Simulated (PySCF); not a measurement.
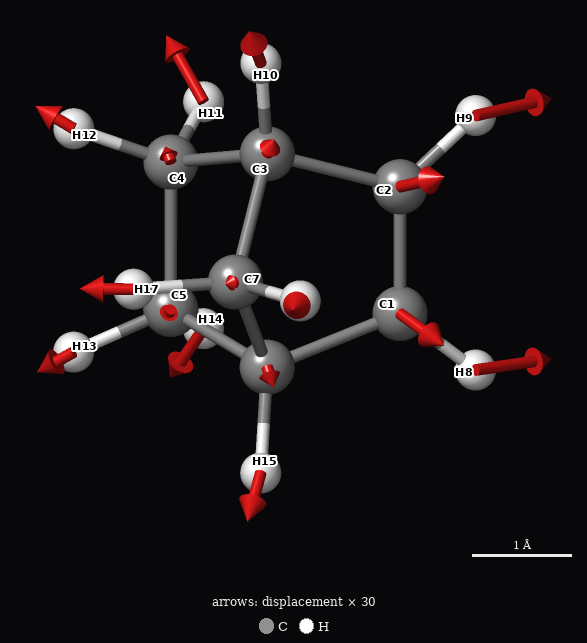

This is a relaxation of C7H10. The starting structure is drawn; red arrows show the displacements, 30 times their true length. The two geometries are superimposed by the best rigid fit.

Style: ball-and-stick. Shown at a tilt.

The start comes from GFN2-xTB.

Theory: PBE0-D3(BJ)/def2-SVP geometry optimisation, gas phase (PySCF 2.14.0, density-fitted response routines). 

> Atoms of which element are displaced furthest, and by how much?

Hydrogen: up to 0.035 Å, against 0.024 Å for carbon.

> What did the optimiser do to the structure, and how much energy did it gain?

The atom that moves furthest after the best rigid fit is an H atom (0.035 Å). By element the largest moves are H 0.035 Å, C 0.024 Å. Among the contacts that change: C–H 1.075 → 1.092 Å, C–C 1.326 → 1.341 Å, C–C 1.547 → 1.556 Å, C–C 1.507 → 1.514 Å. Over 3 geometry steps the energy falls by 0.048 eV. The largest force component goes from 0.63 to 0.01 eV/Å.

Timing: the PBE0-D3(BJ)/def2-SVP geometry optimisation behind this (17 atoms in its input) took 31 s on one thread (processor not recorded).
